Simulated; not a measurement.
# 72B₂O₃–28MgO (mol %) glass: pair distribution functions

A 72B₂O₃–28MgO (mol %) glass at 2.15 g/cm³. The cell comes from a melt at 3000 K, run with Guillot and Sator's pair potential (2007) with the boron terms of Wang and co-workers (2018) and cooled to 300 K at 20 K/ps. After that cell and atoms were relaxed with RPBE, which took the density from 2.26 to 2.15 g/cm³. g(r) compares the number of pairs at each distance with that of a uniform spread of atoms, here smoothed by 0.05 Å. Other pairs aren't drawn.

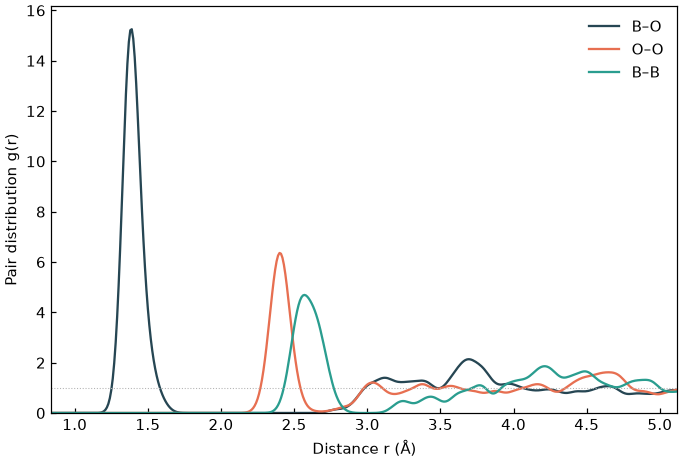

The B–O bonds average 1.41 Å, with a spread of 0.05 Å, and no B–O pair lies between 1.60 and 2.76 Å, so neighbours can be counted without a choice of cutoff: 3.17 for each B atom on average. The curves end at 5.1 Å, half the width of the periodic box.

Values given without a source come from calculations.

Cost of the run (cell relaxation, RPBE, Mg7B36O61, 104 atoms, k-mesh 1×1×1, cutoff 420 eV): 10 min of wall time on 4 threads of Intel Xeon Platinum 8259CL at 2.50GHz (Skylake/Cascade Lake), shared host.
